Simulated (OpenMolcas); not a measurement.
SiH2F2: geometry relaxation (part 1 of 5)

System: SiH2F2, SMILES F[SiH2]F.
Method: CASSCF/STO-3G (OpenMolcas 26.06).

The geometry comes from this level: PBE0-D4/def2-TZVP.

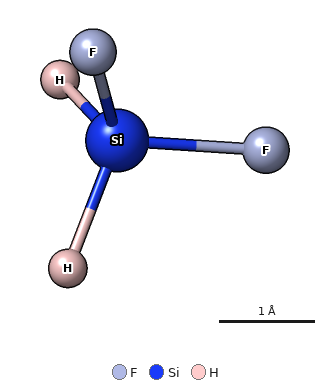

**Figure 1.** The structure as given in the input (ball-and-stick view, seen at a tilt). Bond lengths as drawn: F–Si 1.59 Å and H–Si 1.47 Å.

**Input**
```
>>> EXPORT MOLCAS_PRINT=2

&GATEWAY
  Coord
  5
  bohr
  F     -2.03903339     1.01705060     1.85329220
  Si    -0.00986437    -0.00102045    -0.10221529
  F      2.35767900    -0.98377252     1.44924986
  H     -1.11582658    -2.15190673    -1.48589165
  H      0.80704534     2.11966800    -1.71445403
  Basis=STO-3G
  Group=NoSym
>>> COPY $CurrDir/step2.RasOrb $Project.RasOrb
>>> EXPORT MOLCAS_MAXITER=40
>>> Do While

&SEWARD

&RASSCF
  FileOrb=$Project.RasOrb
  Spin=1
  Nactel=6 0 0
  Inactive=14
  Ras2=5
  OrbListing=Nothing
  OrbAppear=Compact

&SLAPAF
>>> EndDo
```

Run on 1 thread of Intel Xeon (Granite Rapids), 64 GiB of memory available, shared host.

Command:
```bash
export MOLCAS_MEM=1860
pymolcas step3.inp > step3.log
```

**Output**
```
--- Start Module: gateway ---

                                              &GATEWAY

                       available to each process: 1.9 GB of memory, 1 thread

++    Symmetry information:
      ---------------------

                    Character Table for C1

                             E
                    a        1  x, y, xy, Rz, z, xz, Ry, yz, Rx, I
--

++    Basis set information:
      ----------------------

      Basis set label: F.STO-3G.........

      Electronic valence basis set:
      ------------------
      Associated Effective Charge   9.000000 au
      Associated Actual Charge      9.000000 au
      Nuclear Model: Point charge

      Shell  nPrim  nBasis  Cartesian Spherical Contaminant
         s       6       2        X
         p       3       1        X

      Basis set label: SI.STO-3G.........

      Electronic valence basis set:
      ------------------
      Associated Effective Charge  14.000000 au
      Associated Actual Charge     14.000000 au
      Nuclear Model: Point charge

      Shell  nPrim  nBasis  Cartesian Spherical Contaminant
         s       9       3        X
         p       6       2        X

      Basis set label: F.STO-3G.........

      Electronic valence basis set:
      ------------------
      Associated Effective Charge   9.000000 au
      Associated Actual Charge      9.000000 au
      Nuclear Model: Point charge

      Shell  nPrim  nBasis  Cartesian Spherical Contaminant
         s       6       2        X
         p       3       1        X

      Basis set label: H.STO-3G.........

      Electronic valence basis set:
      ------------------
      Associated Effective Charge   1.000000 au
      Associated Actual Charge      1.000000 au
      Nuclear Model: Point charge

      Shell  nPrim  nBasis  Cartesian Spherical Contaminant
         s       3       1        X
--

++    Molecular structure info:
      -------------------------

                    ************************************************
                    **** Cartesian Coordinates / bohr, angstrom ****
                    ************************************************

     Center  Label                x              y              z                     x              y              z
        1      F1              -2.039033       1.017051       1.853292             -1.079010       0.538200       0.980720
        2      SI2             -0.009864      -0.001020      -0.102215             -0.005220      -0.000540      -0.054090
        3      F3               2.357679      -0.983773       1.449250              1.247630      -0.520590       0.766910
        4      H4              -1.115827      -2.151907      -1.485892             -0.590470      -1.138740      -0.786300
        5      H5               0.807045       2.119668      -1.714454              0.427070       1.121680      -0.907250

                    ***************************************
                    *    InterNuclear Distances / bohr    *
                    ***************************************

               1 F1            2 SI2           3 F3            4 H4            5 H5
    1 F1       0.000000
    2 SI2      2.996332        0.000000
    3 F3       4.847435        2.996349        0.000000
    4 H4       4.695184        2.786400        4.695193        0.000000
    5 H5       4.695183        2.786391        4.695192        4.689992        0.000000

                    *******************************************
                    *    InterNuclear Distances / angstrom    *
                    *******************************************

               1 F1            2 SI2           3 F3            4 H4            5 H5
    1 F1       0.000000
    2 SI2      1.585591        0.000000
    3 F3       2.565152        1.585600        0.000000
    4 H4       2.484584        1.474499        2.484589        0.000000
    5 H5       2.484584        1.474495        2.484589        2.481837        0.000000

                    **************************************
                    *    Valence Bond Angles / degree    *
                    **************************************
                          Atom centers                 Phi
                      1 F1       2 SI2      3 F3       107.98
                      1 F1       2 SI2      4 H4       108.52
                      1 F1       2 SI2      5 H5       108.52
                      3 F3       2 SI2      4 H4       108.52
                      3 F3       2 SI2      5 H5       108.52
                      4 H4       2 SI2      5 H5       114.62
--

            Nuclear Potential Energy            118.74193079 au

--- Stop Module: gateway /rc=_RC_ALL_IS_WELL_ ---

>>> COPY step2.RasOrb step3.RasOrb

>>> EXPORT MOLCAS_MAXITER = 40

--- Start Module: seward ---

                                              &SEWARD

                       available to each process: 1.9 GB of memory, 1 thread

               SEWARD will generate:
                  Multipole Moment integrals up to order  2
                  Kinetic Energy integrals
                  Nuclear Attraction integrals (point charge)
                  One-Electron Hamiltonian integrals
                  Velocity integrals
                  Orbital angular momentum around (  0.0804   0.0084   0.8333 )
                  Velocity quadrupole around (  0.0804   0.0084   0.8333 )
                  Two-Electron Repulsion integrals

                   Integrals are discarded if absolute value <: 1.00E-14
                   Integral cutoff threshold is set to       <: 1.00E-16

            Nuclear Potential Energy            118.74193079 au

      Basis set specifications :
      Symmetry species         a
      Basis functions           21

--- Stop Module: seward /rc=_RC_ALL_IS_WELL_ ---

--- Start Module: rasscf ---

                                              &RASSCF

                       available to each process: 1.9 GB of memory, 1 thread

      Header of the ONEINT file:
      --------------------------

      OrdInt status: non-squared

      Cartesian coordinates in angstrom:
      -----------------------------------------------------
      No.  Label        X            Y            Z
      -----------------------------------------------------
       1   F1        -1.07901000   0.53820000   0.98072000
       2   SI2       -0.00522000  -0.00054000  -0.05409000
       3   F3         1.24763000  -0.52059000   0.76691000
       4   H4        -0.59047000  -1.13874000  -0.78630000
       5   H5         0.42707000   1.12168000  -0.90725000
      -----------------------------------------------------
      Nuclear repulsion energy =  118.74193079

++    Wave function specifications:
      -----------------------------

      Number of closed shell electrons          28
      Number of electrons in active shells       6
      Max number of holes in RAS1 space          0
      Max nr of electrons in RAS3 space          0
      Number of inactive orbitals               14
      Number of active orbitals                  5
      Number of secondary orbitals               2
      Spin quantum number                      0.0
      State symmetry                             1
--

++    Orbital specifications:
      -----------------------

      Symmetry species                           1
                                                 a
      Frozen orbitals                            0
      Inactive orbitals                         14
      Active orbitals                            5
      RAS1 orbitals                              0
      RAS2 orbitals                              5
      RAS3 orbitals                              0
      Secondary orbitals                         2
      Deleted orbitals                           0
      Number of basis functions                 21
--

++    CI expansion specifications:
      ----------------------------

      Number of CSFs                            50
      Number of spin combinations               55
      Number of determinants                   100
      Number of root(s) required                 1
      Root chosen for geometry opt.              1
      CI root used                               1

      highest root included in the CI            1
      max. size of the explicit Hamiltonian     50
--

++    Optimization specifications:
      ----------------------------

      RASSCF algorithm: Conventional
      Maximum number of macro iterations       200
      Maximum number of SX iterations          100
      Threshold for RASSCF energy            1.000E-08
      Threshold for max MO rotation          1.000E-01
      Threshold for max BLB element          1.000E-04
      Level shift parameter                  5.000E-01
      Make Quasi-Newton update
--

      The MO-coefficients are taken from the file:
      step3.RasOrb
      Title: RASSCF average (pseudo-natural) orbitals

      Total molecular charge    0.00

      ************************************************************************************************************************
      *                                            Wave function control section                                             *
      ************************************************************************************************************************

                                         RASSCF iterations: Energy and convergence statistics
                                         ----------------------------------------------------

          iter iter root      energy       change     param      element    value   shift minimum  type update hh:mm:ss
 Nr of preliminary CI iterations:   1
        1   1   36    1  -482.85740236    0.00E+00  -3.77E-01*  10  18 1  8.29E-02*  0.00   0.00    SX    NO    0:00:00
        2   1   19    1  -482.88490129   -2.75E-02* -1.93E-01*  12  21 1  8.28E-03*  0.00   0.00    SX    NO    0:00:00
        3   1   17    1  -482.89274081   -7.84E-03* -1.17E-01*   9  19 1  7.79E-03*  0.00   0.00    SX    NO    0:00:00
        4   1   15    1  -482.89651196   -3.77E-03*  7.23E-02    9  19 1  7.85E-03*  0.00   0.00    SX    NO    0:00:00
        5   1   13    1  -482.89806396   -1.55E-03*  6.70E-02    9  19 1  5.71E-03*  0.00   2.27    LS   YES    0:00:00
        6   1   13    1  -482.89883502   -7.71E-04*  3.13E-02    9  19 1  3.67E-03*  0.00   1.53    LS   YES    0:00:00
        7   1   12    1  -482.89895258   -1.18E-04*  6.93E-02   15  20 1  3.06E-03*  0.00   1.21    QN   YES    0:00:00
        8   1   12    1  -482.89909419   -1.42E-04*  3.09E-01*  10  19 1 -1.48E-03*  0.00   2.50    QN   YES    0:00:00
        9   1   15    1  -482.89945058   -3.56E-04*  2.59E-01*  16  20 1  1.24E-02*  0.00   0.86    QN   YES    0:00:00
       10   1   14    1  -482.89910917    3.41E-04*  1.51E-01*  16  20 1  5.26E-03*  0.00   2.50    LS   YES    0:00:00
       11   1   11    1  -482.89904043    6.87E-05*  1.07E-01*  16  20 1  1.20E-03*  0.00   2.50    LS   YES    0:00:00
       12   1   13    1  -482.89910226   -6.18E-05* -7.19E-02   15  20 1  1.98E-03*  0.00   2.50    QN   YES    0:00:00
       13   1   12    1  -482.89905786    4.44E-05* -6.16E-02   16  20 1 -1.20E-03*  0.00  -0.50    LS   YES    0:00:00
       14   1   12    1  -482.89909200   -3.41E-05* -1.62E-01*  15  20 1  1.86E-03*  0.00   2.50    SX   YES    0:00:00
       15   1   13    1  -482.89960044   -5.08E-04* -1.39E-01*  10  19 1 -1.79E-03*  0.00   2.50    LS   YES    0:00:00
       16   1   12    1  -482.90026462   -6.64E-04* -1.28E-01*  11  18 1 -3.54E-03*  0.00   2.50    LS   YES    0:00:00
       17   1   12    1  -482.90095824   -6.94E-04*  2.69E-01*  11  18 1 -4.85E-03*  0.00   2.50    QN   YES    0:00:00
       18   1   15    1  -482.90149165   -5.33E-04*  8.75E-02   15  20 1 -9.61E-03*  0.00   0.80    QN   YES    0:00:00
       19   1   15    1  -482.90130198    1.90E-04*  9.63E-02   11  19 1  9.36E-03*  0.00   0.15    SX   YES    0:00:00
       20   1   15    1  -482.90207407   -7.72E-04*  1.01E-01*  11  19 1  6.49E-03*  0.00   2.50    LS   YES    0:00:00
       21   1   14    1  -482.90261025   -5.36E-04*  7.61E-02   16  20 1  3.39E-03*  0.00   1.98    LS   YES    0:00:00
       22   1   14    1  -482.90279060   -1.80E-04*  6.36E-02   16  20 1  3.90E-03*  0.00   1.33    QN   YES    0:00:00
       23   1   13    1  -482.90289932   -1.09E-04*  2.81E-02   16  20 1  2.33E-03*  0.00   1.48    LS   YES    0:00:00
       24   1   12    1  -482.90291208   -1.28E-05*  3.59E-02   16  20 1  1.64E-03*  0.00   1.09    QN   YES    0:00:00
       25   1   12    1  -482.90291956   -7.48E-06*  2.53E-02   11  18 1  7.35E-04*  0.00   1.05    QN   YES    0:00:00
       26   1   11    1  -482.90291610    3.46E-06*  1.06E-01*  13  19 1 -9.20E-04*  0.00  -0.50    QN   YES    0:00:00
       27   1   12    1  -482.90293005   -1.39E-05*  1.87E-01*  11  18 1  1.49E-03*  0.00   1.77    QN   YES    0:00:00
       28   1   13    1  -482.90294022   -1.02E-05*  5.75E-03   11  18 1  4.06E-03*  0.00   0.78    QN   YES    0:00:00
       29   1   13    1  -482.90295631   -1.61E-05* -1.49E-01*  11  18 1  3.07E-03*  0.00   2.50    QN   YES    0:00:00
       30   1   13    1  -482.90300195   -4.56E-05* -2.60E-01*  11  18 1  2.44E-03*  0.00   2.50    QN   YES    0:00:00
       31   1   12    1  -482.90303190   -3.00E-05*  5.03E-02   11  19 1  3.49E-03*  0.00   0.77    QN   YES    0:00:00
       32   1   12    1  -482.90306268   -3.08E-05*  3.66E-02   11  19 1  1.56E-03*  0.00   0.89    QN   YES    0:00:00
       33   1   11    1  -482.90307144   -8.76E-06*  4.15E-02   11  19 1  1.14E-03*  0.00   2.27    LS   YES    0:00:00
       34   1   11    1  -482.90307558   -4.15E-06*  9.76E-03   13  19 1 -1.06E-03*  0.00   1.15    QN   YES    0:00:00
       35   1   11    1  -482.90307930   -3.71E-06*  5.57E-02   13  19 1 -6.96E-04*  0.00   2.00    QN   YES    0:00:00
       36   1   11    1  -482.90308410   -4.80E-06*  4.07E-02   13  19 1 -5.49E-04*  0.00   1.60    QN   YES    0:00:00
       37   1   11    1  -482.90308869   -4.59E-06*  5.18E-02   10  19 1  4.03E-04*  0.00   2.50    LS   YES    0:00:00
       38   1   11    1  -482.90309095   -2.26E-06*  6.57E-02   15  20 1  4.81E-04*  0.00   1.19    QN   YES    0:00:00
       39   1   11    1  -482.90309383   -2.88E-06*  2.95E-02   15  20 1  4.43E-04*  0.00   1.28    QN   YES    0:00:00
       40   1   10    1  -482.90309547   -1.64E-06*  1.13E-02   12  21 1 -1.82E-04*  0.00   1.33    QN   YES    0:00:00
       41   1    9    1  -482.90309578   -3.07E-07*  9.54E-03   12  21 1 -9.05E-05   0.00   1.20    QN   YES    0:00:00
       42   1    9    1  -482.90309586   -8.32E-08* -9.46E-03   10  19 1 -5.06E-05   0.00   1.36    QN   YES    0:00:00
       43   1    8    1  -482.90309592   -5.98E-08* -6.85E-03   12  21 1  4.33E-05   0.00   1.30    QN   YES    0:00:00
       44   1    8    1  -482.90309594   -2.18E-08* -3.08E-03   12  21 1  2.68E-05   0.00   1.35    QN   YES    0:00:00
       45   1    7    1  -482.90309595   -5.35E-09  -1.50E-03   10  18 1 -1.03E-05   0.00   1.29    QN   YES    0:00:00
      Convergence after 45 iterations
       46   1    7    1  -482.90309595   -1.28E-09  -1.50E-03   13  18 1  6.14E-06   0.00   1.29    QN   YES    0:00:00
```

Time and hardware: the OpenMolcas run behind this (5 atoms in its input) took 9.3 s on one thread of Intel Xeon 6975P-C (Granite Rapids). The machine was shared, so the time is rough.
